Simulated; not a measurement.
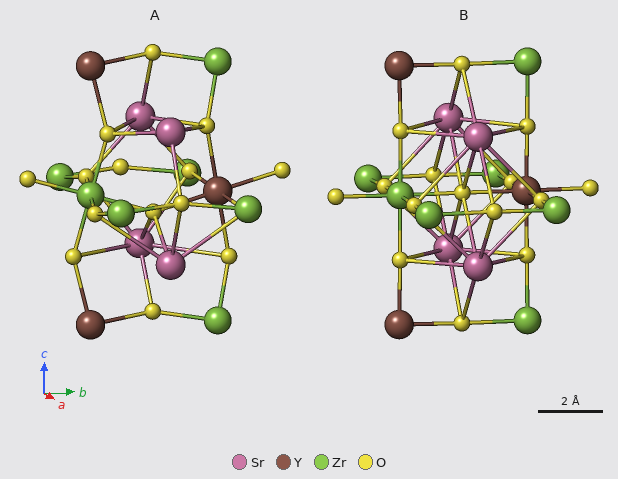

Two geometries of a defect cell of composition Sr8Y2Zr6O24, drawn at one scale. One is the start of a relaxation, the other its converged end. The picture is a ball-and-stick view of the atoms within 5.0 Å of the atom that moves most (axes of the cell of the calculation), seen slightly off an axis.

Theory: DFT, PBEsol, PAW, plane waves. Settings: plane-wave cutoff 420 eV; k-point mesh 1 × 1 × 1; mesh shifted by (0.25, 0.25, 0.25); no spin polarisation; atoms relaxed in a fixed cell; force threshold 0.03 eV/Å; at most 80 steps.

Which geometry has the lower energy?

Structure A is the relaxed one. Over 9 accepted moves (10 points after the start) the energy falls by 5.146 eV per cell of the calculation. Largest force component: 3.7 eV/Å at the start, 0.016 eV/Å at the end. 1 step only repeated the SCF at the same geometry. An O atom moves most: 0.62 Å along [1 0 −3]. By element the largest moves are O 0.62 Å, Sr 0.24 Å, Zr 0.06 Å, Y 0.03 Å. The cell stays as it was. Among the contacts that change: O–Sr 2.904 → 3.617 Å, O–Sr 2.936 → 3.608 Å, O–Sr 2.929 → 3.581 Å, O–Sr 2.894 → 3.483 Å. Bond angles that change, for instance: Y–O–Zr 178.0° → 147.1°, Y–O–Zr 178.3° → 148.1°, Sr–O–Sr 90.0° → 114.6°. Cost: 44 s on 7 threads of Arm Neoverse-V2, peak memory 1.2 GiB.

Limits of the set-up: the periodic images lie only 8.3 Å apart, so the values are limited by the cell's size.
